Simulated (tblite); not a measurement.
Run report: CH5BrClGaN (charge −1), frequency calculation

CH5BrClGaN, charge −1, SMILES C[NH][GaH-]([Cl])[Br], computed with GFN2-xTB harmonic vibrations, gas phase (tblite 0.8.0).

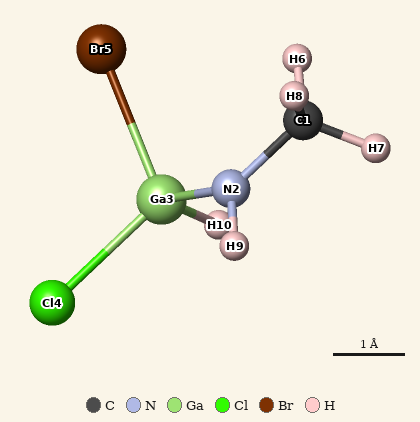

Figure 1. The input geometry (ball-and-stick view, seen at an oblique angle; atoms are numbered from 1 in the order of the input). Sticks mark near contacts.

Input:
```
{"job": {"kind": "ir", "xc": "GFN2-xTB", "basis": "xTB"}, "charge": -1, "multiplicity": 1}
C     -1.109098    -0.664952    -0.203390
N     -0.172238     0.439350    -0.213122
Ga     1.661502     0.449536     0.177892
Cl     2.309181     2.489677     0.264444
Br     1.873132    -0.640085     2.217391
H     -0.692079    -1.479316     0.392857
H     -1.321830    -1.060590    -1.210641
H     -2.070628    -0.374523     0.247572
H     -0.551886     1.215975    -0.745755
H      2.600814    -0.357194    -0.789790
```

The first line tells a small driver script what to run in tblite; the rest is the geometry in Å.

Launched with:
```bash
OMP_NUM_THREADS=1 python <driver script> task.json out
```

What the program printed:
```
mode    cm-1     km/mol
  1      56.3      1.15
  2      82.3      1.31
  3     102.7      5.25
  4     132.3      0.93
  5     150.5     22.50
  6     223.6      9.24
  7     263.3     19.31
  8     328.6     89.64
  9     437.9     50.71
 10     480.2    130.32
 11     581.5    186.28
 12     614.2    373.47
 13    1038.6     56.76
 14    1096.4     77.73
 15    1119.0      2.00
 16    1349.3     31.71
 17    1430.3     12.39
 18    1493.3      1.03
 19    1521.4     16.30
 20    1555.6    353.95
 21    2796.9    137.34
 22    2852.6    163.99
 23    2970.6     41.08
 24    3339.2     38.06
ZPE 155.615  H(298)-E 181.182  G(298)-E 63.112 kJ/mol  S 396.01 J/(mol K)
```

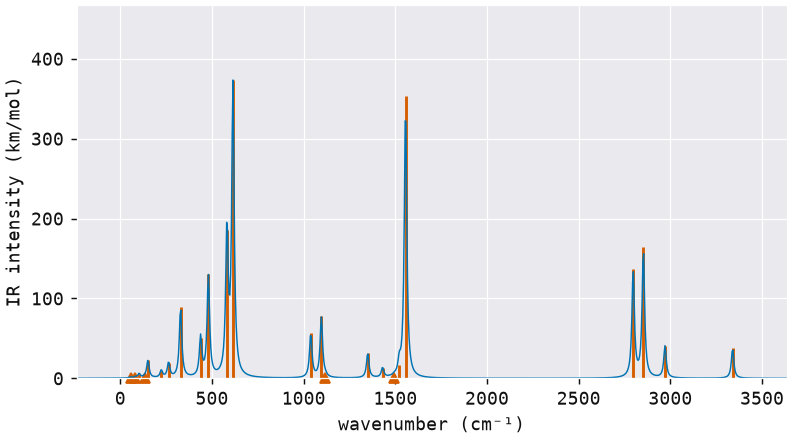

Figure 2. Harmonic infrared spectrum, unscaled: sticks (degenerate modes added up, dark ones marked on the axis) with a Lorentzian envelope of 16 cm⁻¹ full width, scaled to the tallest stick. 24 modes from 56 to 3339 cm⁻¹, none imaginary. The strongest line is at 614 cm⁻¹ (373 km/mol).

Key numbers:

| quantity | value |
| --- | --- |
| outcome | converged |
| total energy | −485.8310 eV |
| zero-point energy | 37.1930 kcal/mol |
| hardware | 1 CPU thread, shared host |
| peak memory | 0.31 GiB |

The GFN2-xTB harmonic vibrations run behind this (10 atoms in its input) took 0.18 s of wall time on one thread of AMD EPYC 9R45. The machine was shared with other jobs.
